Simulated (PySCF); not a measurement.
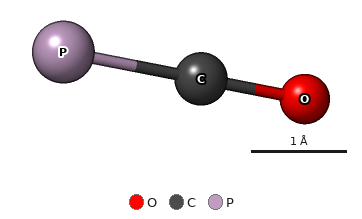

Fig. 1: The structure (ball-and-stick view, seen at a tilt). Bond lengths as drawn: C–O 1.19 Å and C–P 1.58 Å.

Excited-state calculation of COP (charge −1)

System: COP, charge −1, SMILES [O-]C#P.
Method: TDA PBE0/def2-SVP, vertical, gas phase, core orbitals frozen in the response (PySCF 2.14.0).

Some settings of this run were made unusual or wrong on purpose. The geometry comes from this level: GFN2-xTB.

## Input file
```
{"job": {"kind": "uv", "xc": "PBE0", "basis": "def2-SVP", "nstates": 1, "ntriplets": 5, "tda": true, "scf": {"level_shift": 2.0, "max_cycle": 73}}, "charge": -1, "multiplicity": 1}
O     -1.284955     0.359899    -0.006775
C     -0.122600     0.098236    -0.004434
P      1.419036    -0.248781    -0.001344
```

The first line tells a small driver script what to run in PySCF; the rest is the geometry in Å.

Hardware: 1 CPU thread, shared host.

Launch command:
```bash
OMP_NUM_THREADS=1 python <driver script> task.json out
```

## The program's output
```
final grid: 34344 points
cycle   1  E = -453.9491554922  dE =  5.864e-01  |g| = 1.096e+00  |ddm| = 2.089e+00
cycle   2  E = -454.2036608412  dE = -2.545e-01  |g| = 3.538e-01  |ddm| = 6.127e-01
cycle   3  E = -454.2321789128  dE = -2.852e-02  |g| = 2.245e-01  |ddm| = 2.076e-01
cycle   4  E = -454.2431674415  dE = -1.099e-02  |g| = 1.644e-01  |ddm| = 1.547e-01
cycle   5  E = -454.2492344720  dE = -6.067e-03  |g| = 1.240e-01  |ddm| = 1.200e-01
cycle   6  E = -454.2525638228  dE = -3.329e-03  |g| = 9.676e-02  |ddm| = 9.382e-02
cycle   7  E = -454.2544187187  dE = -1.855e-03  |g| = 7.871e-02  |ddm| = 7.250e-02
cycle   8  E = -454.2555989539  dE = -1.180e-03  |g| = 6.382e-02  |ddm| = 5.440e-02
cycle   9  E = -454.2563045844  dE = -7.056e-04  |g| = 5.347e-02  |ddm| = 4.169e-02
cycle  10  E = -454.2567762709  dE = -4.717e-04  |g| = 4.436e-02  |ddm| = 3.179e-02
[... 44 cycles left out ...]
cycle  55  E = -454.2577170828  dE = -9.659e-10  |g| = 9.045e-05  |ddm| = 1.710e-05
cycle  56  E = -454.2577170835  dE = -7.580e-10  |g| = 8.032e-05  |ddm| = 1.513e-05
cycle  57  E = -454.2577170841  dE = -5.961e-10  |g| = 7.140e-05  |ddm| = 1.340e-05
cycle  58  E = -454.2577170846  dE = -4.702e-10  |g| = 6.345e-05  |ddm| = 1.190e-05
cycle  59  E = -454.2577170850  dE = -3.711e-10  |g| = 5.638e-05  |ddm| = 1.057e-05
cycle  60  E = -454.2577170853  dE = -2.930e-10  |g| = 5.012e-05  |ddm| = 9.401e-06
cycle  61  E = -454.2577170855  dE = -2.302e-10  |g| = 4.455e-05  |ddm| = 8.358e-06
cycle  62  E = -454.2577170857  dE = -1.801e-10  |g| = 3.967e-05  |ddm| = 7.397e-06
cycle  63  E = -454.2577170858  dE = -1.432e-10  |g| = 3.534e-05  |ddm| = 6.570e-06
cycle  64  E = -454.2577170859  dE = -1.133e-10  |g| = 3.148e-05  |ddm| = 5.843e-06
level shift removed, Fock matrix diagonalised once more
converged SCF energy = -454.2577170859

Static polarisability (au): isotropic 32.551, principal 21.224 21.224 55.204

Singlet excitations
state   eV       nm        f      main configurations
  1   4.7194    262.7   0.00000   H->L+1 0.49, H-1->L 0.49

Triplet excitations (Tamm-Dancoff, eV): 3.8156 4.1747 4.1747 4.7194 7.2070
```

## What the run reported

- outcome: converged
- total energy: −454.257717 hartree
- HOMO: 0.21 eV
- LUMO: 6.99 eV
- mean polarisability: 32.55 a.u.
- lowest singlet excitation: 4.72 eV
- wall time: 3.5 s
- peak memory: 0.24 GiB

## Diagnosis

Some settings of this run were drawn to be unusual or wrong. It converged; results that depend on the unusual settings are not reference values. The basis has no diffuse functions, and an anion's excited states can lie above the energy that detaches an electron; such roots aren't bound states. The highest filled orbital lies above zero: either the extra electron isn't bound at this level, or the self-interaction error of the functional lifts the level.

Hardware: one thread of Arm Neoverse V1. The machine was shared with other jobs.
